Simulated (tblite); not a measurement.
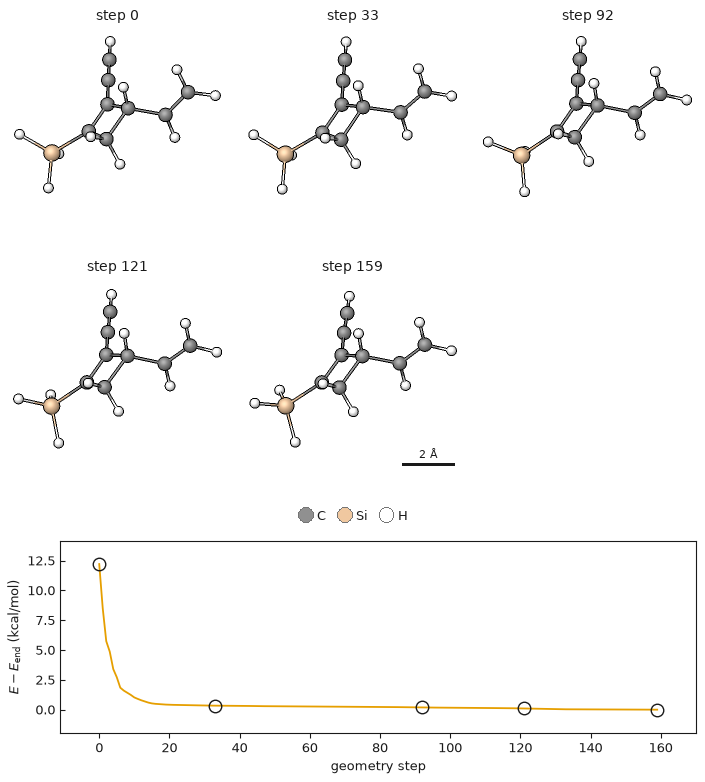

Frames of a relaxation of C₈H₁₀Si, marked on the history of the run. The picture is a ball-and-stick view, seen from a free direction.

The calculation used tblite, GFN2-xTB geometry optimisation, gas phase. 

What happens along the run?

Answer. An H atom moves most after the best rigid fit: 0.90 Å. Largest moves by element: H 0.90 Å, C 0.17 Å, Si 0.09 Å. Near-neighbour distances that change, for instance: C–C 1.457 → 1.521 Å, C–C 1.502 → 1.556 Å, C–C 1.444 → 1.394 Å, C–H 1.140 → 1.093 Å. Bond angles that change, for instance: C–C–H 122.4° → 115.0°, C–C–C 117.8° → 124.4°, C–C–H 108.8° → 115.1°. Among other motions, torsion angles change about C–Si by about 40°. The energy falls by 12.2 kcal/mol in 159 geometry steps. From step 0 to 33: an H atom moves most (0.26 Å), energy −11.9 kcal/mol. From step 33 to 92: an H atom moves most (0.35 Å), energy −0.16 kcal/mol. From step 92 to 121: an H atom moves most (0.34 Å), energy −0.08 kcal/mol. From step 121 to 159: an H atom moves most (0.32 Å), energy −0.11 kcal/mol.

```tsv
step	E − E(0), kcal/mol
0	0.00
1	-3.71
2	-6.47
3	-7.35
4	-8.81
5	-9.49
6	-10.37
7	-10.61
8	-10.80
9	-10.97
10	-11.19
18	-11.77
26	-11.84
34	-11.88
41	-11.89
49	-11.92
57	-11.94
65	-11.96
73	-11.98
81	-11.99
88	-12.01
96	-12.04
104	-12.05
112	-12.08
120	-12.11
128	-12.16
135	-12.18
143	-12.19
151	-12.20
159	-12.21
```

The GFN2-xTB geometry optimisation behind this (19 atoms in its input) needed 2.3 s of wall time on one thread of Arm Neoverse N1, with a peak memory of 0.18 GiB. The host was shared with other jobs.
